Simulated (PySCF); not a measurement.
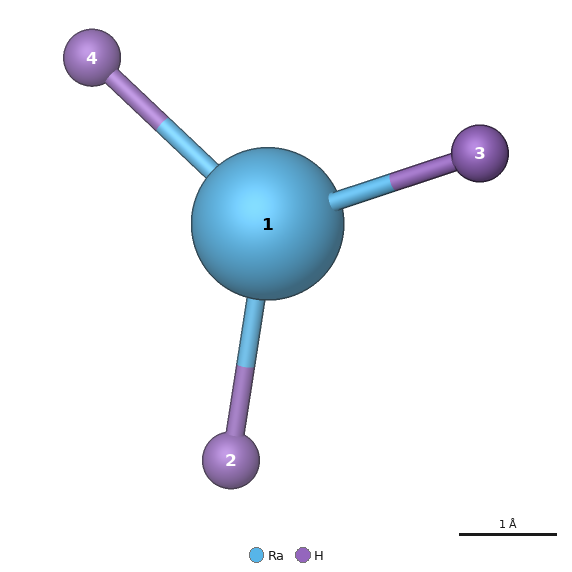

Atoms carry their numbers in the input. Charge −1, singlet. The geometry was computed by an optimisation with PBE0/x2c-TZVP (spin-free X2C).

Which atoms are bonded, and how long are the bonds?

```json
{"bond": "Ra1–H2", "length (Å)": "2.541"}
{"bond": "Ra1–H3", "length (Å)": "2.541"}
{"bond": "Ra1–H4", "length (Å)": "2.541"}
```
